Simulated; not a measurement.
**GdCu: density, localisation and related maps**

```
Gd Cu
1.0
     3.38401    0.00000    0.00000
     0.00000    3.38401    0.00000
     0.00000    0.00000    3.38401
Gd Cu
1 1
Direct
  0.00000 0.00000 0.00000
  0.50000 0.50000 0.50000
```

Space group Pm-3m; a generated structure, not necessarily the stable one; built by placing these elements on a known structure type; computed pressure about 9 GPa in this cell; spin-polarised.

All numbers below come from DFT PBE, scalar-relativistic, plane waves, PAW.

The density is the valence pseudo-density of a PAW calculation; it isn't the true density close to the nuclei.

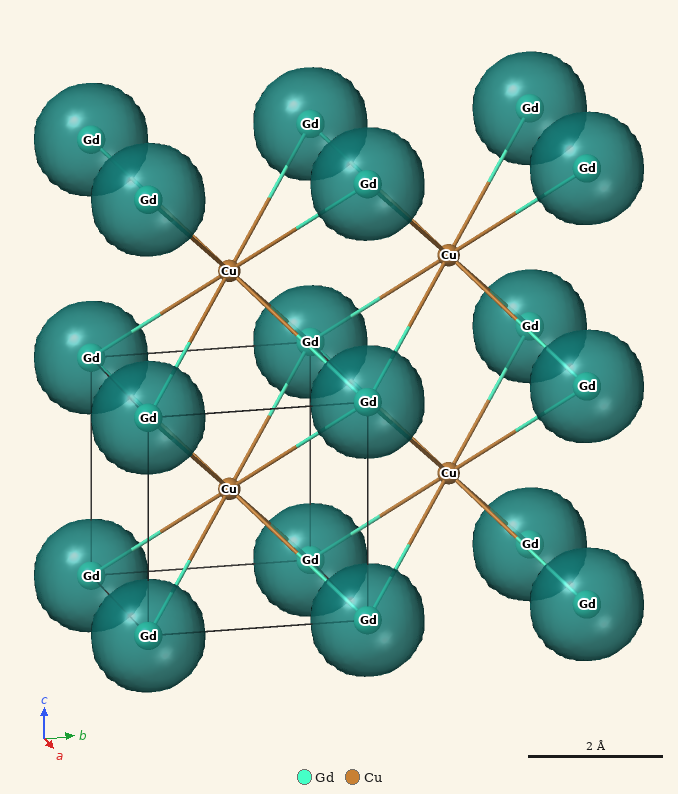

Figure 1. Isosurface of the spin density at +0.3 e/Å³ (teal), seen slightly off an axis. Sticks mark near contacts.

Which atoms carry the moments, and with what signs?

The spin density sits on Gd: +7.0 μB in one cell of 2 atoms: parallel moments, as they must be, since the calculation's own cell holds one magnetic site. The cell of the calculation (2 atoms) carries 7.2 μB of net spin moment.

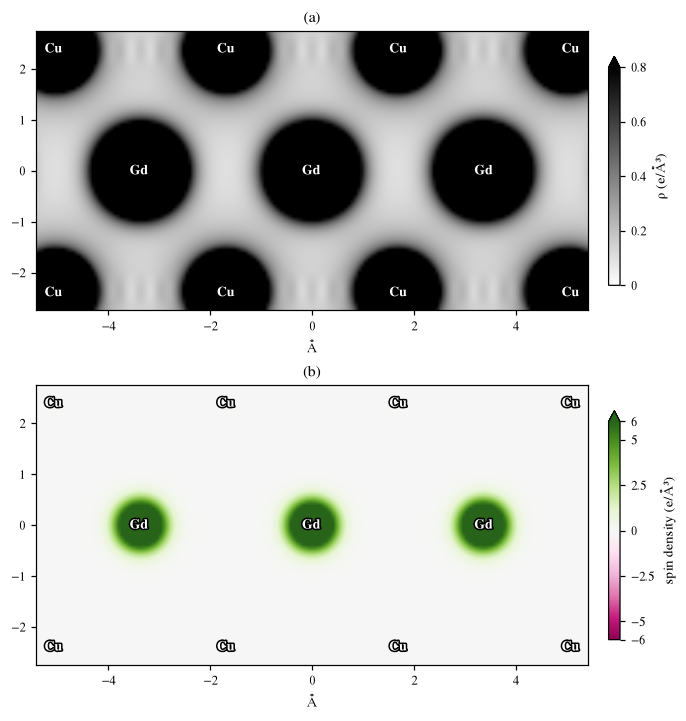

Figure 2. (a) valence pseudo-density; (b) magnetisation density (up minus down) on the (011̄) plane of the conventional cell.

What does the map show?

- Atoms in the plane: Gd and Cu.
- Gd–Cu (2.93 Å): the density is about 0.2 e/Å³ at the midpoint.
- Between the atoms the lowest density in this plane is 0.1 e/Å³.

Does the calculation give a band gap?

It is metallic or semimetallic at this level of theory: no gap opens.

The PBE single point behind this (2 atoms in its input) needed 11 s of wall time on 4 threads of Intel Xeon at 2.7 GHz, with a peak memory of 0.58 GiB. Command: `dft run input.yaml --threads 4 --pin off --max-ram 10240MiB --backend cpu --events-out ev --progress --plain --runs-dir out`. The host was shared, so the time is rough. The program was a development build.
